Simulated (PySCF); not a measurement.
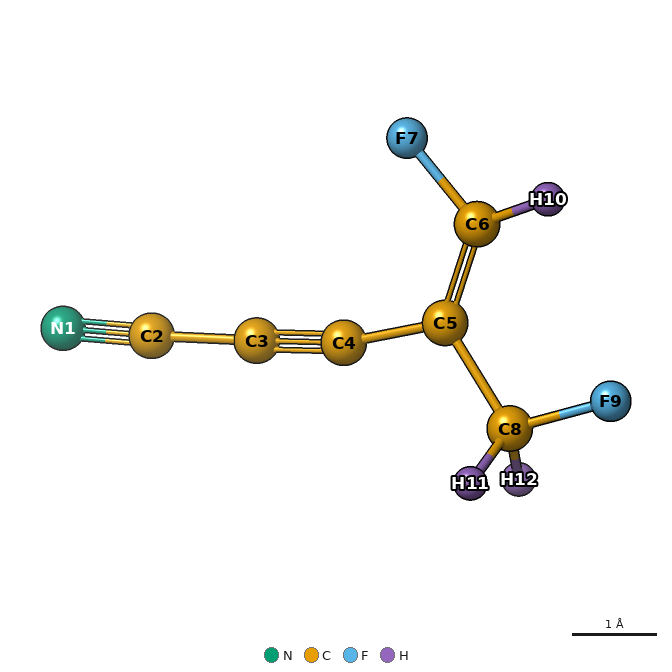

The view is orthographic, and the bar gives the scale. Geometry: a frame of a GFN2-xTB molecular-dynamics simulation, not a minimum.

Give an XYZ file in the frame of the picture: x to the right, y up, z towards the viewer, origin at the mean of the atomic positions.

```xyz
12
C6H3F2N
N   -4.05   0.08  -1.93
C   -2.98   0.00  -1.50
C   -1.72  -0.06  -0.96
C   -0.68  -0.09  -0.37
C    0.54   0.15   0.23
C    0.92   1.33   0.62
F    0.08   2.37   0.42
C    1.32  -1.12   0.50
F    2.53  -0.79   1.00
H    1.77   1.63   1.20
H    0.84  -1.78   1.21
H    1.42  -1.73  -0.42
```

Time and hardware: the PBE0/pcSseg-1 NMR shielding run behind this (12 atoms in its input) took 46 s (wall time) on one thread (processor not recorded).
